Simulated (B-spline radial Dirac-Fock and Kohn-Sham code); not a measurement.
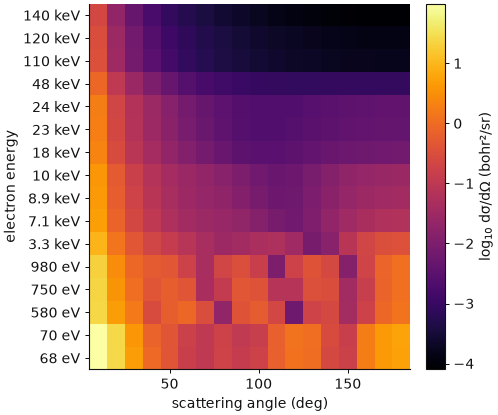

A map of the differential cross section for elastic electron scattering over angle and energy (one row an energy, not to scale). Species: the einsteinium atom. Computed with a B-spline radial atomic code: Dirac partial waves in the static Dirac–Fock field with Furness–McCarthy exchange, no polarisation or absorption.

Question: At which energies and angles does the cross section have minima?

Answer: The deepest dip lies at 575 eV and 120° (0.0064 bohr²/sr). Marked minima (at least 40 % below the values at larger angles) show at 68 eV (70°, 90° and 150°); 580 eV (40°, 80°, 120° and 150°); 750 eV (40°, 70°, 110° and 150°); 980 eV (70°, 110° and 150°); 3.3 keV (80° and 130°), and at further energies up to 24 keV; above that any minima are shallower. At 90° the cross section goes from 0.13 bohr²/sr at 68 eV to 2.2 × 10⁻⁴ at 140 keV. The model is rough under about 200 eV.
